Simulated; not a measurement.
C₂H₃BrN₂Si (SMILES BrC=NC1=N[SiH2]1)

```xyz
9

Br    0.2514   -2.4172   -1.1972
C     1.5100   -1.0035   -0.9862
N     1.2500    0.1307   -0.5434
C     0.0581    0.5645   -0.0716
N    -0.8535    1.3179   -0.5683
Si   -1.2406    0.8735    1.1104
H     2.5082   -1.2905   -1.2973
H    -2.3059   -0.1162    1.3694
H    -1.0893    1.8943    2.1671
```

Geometry: PBE0-D4/def2-TZVP.

Theory: RKS PBE0-D4/def2-TZVPP.

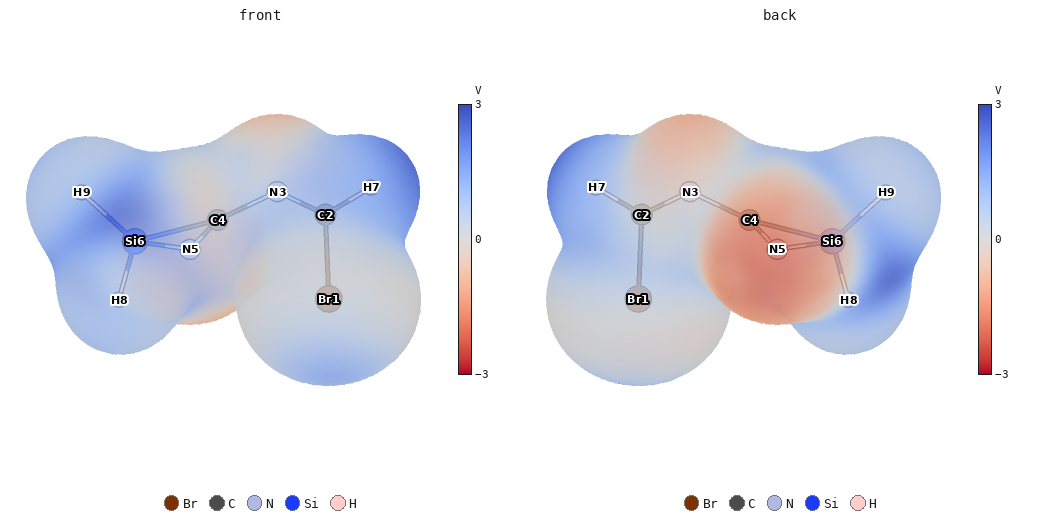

Figure 1. The molecular electrostatic potential painted on the density surface at 0.004 e/bohr³, seen from the front and from behind; the colour scale runs from red (negative) to blue (positive).

**Which sites attract a positive test charge, and which a negative one?**

A positive charge is drawn to the negative regions and a negative charge to the positive ones. The most negative region (about −2.0 V) lies over N5, the most positive (about +2.4 V) over Si6 and H7. Br1 shows a σ-hole: about +1.3 V at the tip opposite its bond, against about 0.0 V on its flanks. N5 is a likely acceptor of a hydrogen bond.

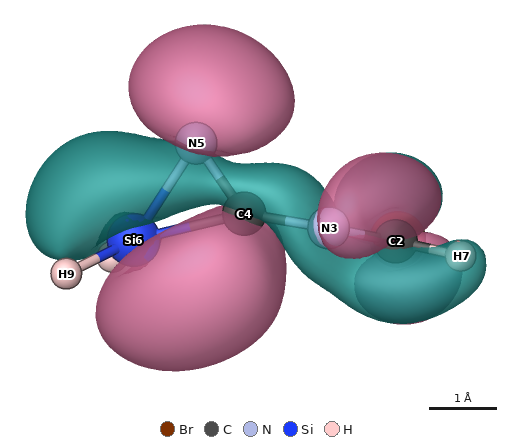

Figure 2. The HOMO at ±0.06 Å⁻³ᐟ² (teal and pink are the two phases), seen from one side.

**Describe this orbital and give its energy.**

Its weight (Hirshfeld) is mainly on N5 (about 35 %), Si6 (about 25 %), C4 (about 20 %) and N3 (about 5 %). Its energy is −6.88 eV.

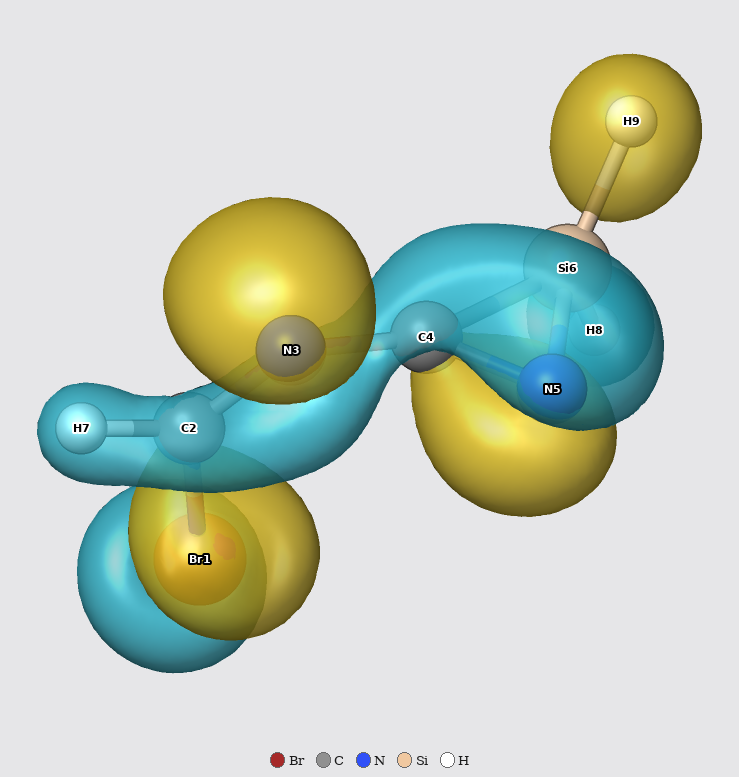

Figure 3. The HOMO−1 at ±0.1 Å⁻³ᐟ² (yellow and cyan are the two phases), seen at an oblique angle.

**Where does this orbital lie, and at what energy?**

It lies mainly on N3 (about 30 %), N5 (about 25 %), Br1 (about 15 %), C4 (about 10 %) and C2 (about 5 %); largely a combination of lone pairs on N3, N5 and Br1. Its energy is −8.28 eV.

The PBE0-D4/def2-TZVPP single point behind this (9 atoms in its input) needed 3.8 s of wall time on 4 threads of Arm Neoverse V2. Command: `dft run in.yaml --threads 4 --pin off --events-out ev --progress --plain --max-ram 10444MiB`. The host was shared, and the program was a development build.
